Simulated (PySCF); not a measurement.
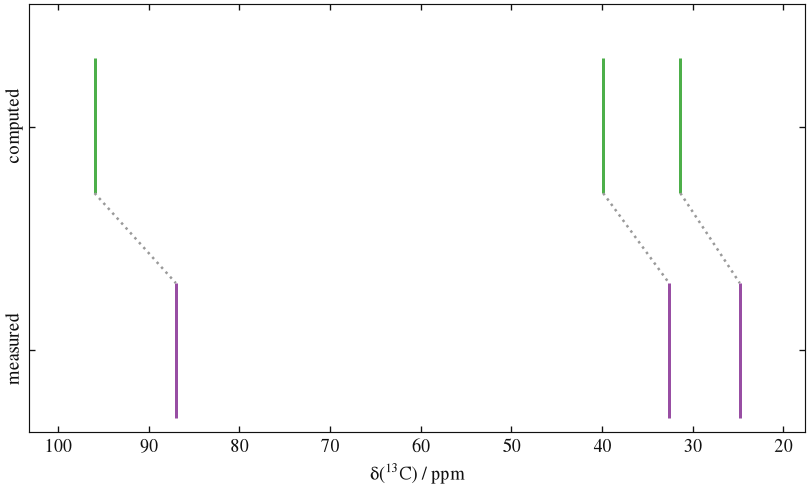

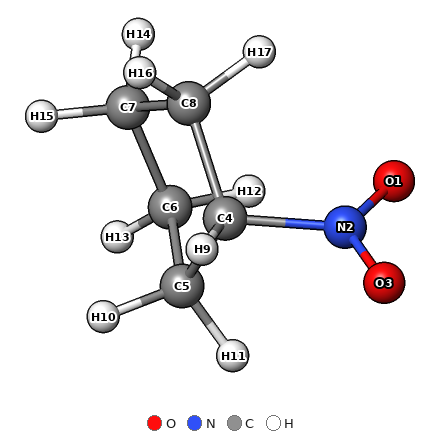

¹³C shifts of C₅H₉NO₂, SMILES O=[N+]([O-])C1CCCC1 against TMS: GIAO WP04/pcSseg-1 (IEF-PCM chloroform) (PySCF) for one gas-phase conformer (PBE0-D3(BJ)/def2-SVP, like atoms averaged) above, published measurements (solution) below; dotted lines join the same nuclei. Only nuclei with a measured value are shown, one named for each set of like atoms.

> How well does the calculation match?

Mean error 7.6 ppm, mean absolute error 7.6 ppm; the largest is 9.0 ppm, for C4.

> Is the order of the signals reproduced?

Yes, no dotted lines cross.

Timing: the WP04/pcSseg-1 NMR shielding run behind this (17 atoms in its input) took 21 s (wall time) on one thread of AMD EPYC 7B13, with a peak memory of 1.2 GiB. The host was shared, so the time is rough.
